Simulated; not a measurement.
# States layer by layer in Na/Al(110)

The density of states of Na/Al(110), projected onto the atoms of each layer (LDA, 4 × 5 k-points in the plane). Symbols along the top name the layers, the dashed line is the Fermi level. The brightest or darkest 1 % of values share one colour.

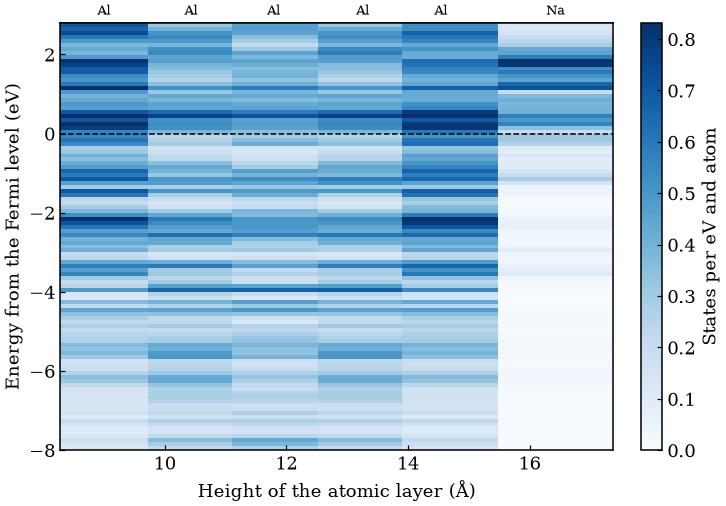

Within 1 eV of the Fermi level the Al layer at 14.5 Å has the most states, 0.59 per eV and atom, and the Na layer at 16.4 Å the fewest, 0.29. There is one Na atom to 23.2 Å² of surface. Na sits on the upper face alone, in hollows; whether it would rather sit elsewhere isn't told here. The lower face is bare. Only some of the empty bands were computed, so the map stops below the last of them and may lack states near its top.

The run (relaxation of atoms and DOS, LDA, NaAl10, 22 atoms, k-mesh 4×5×1, cutoff 420 eV) took 3.5 min on 4 threads of Arm Neoverse N1, shared host.
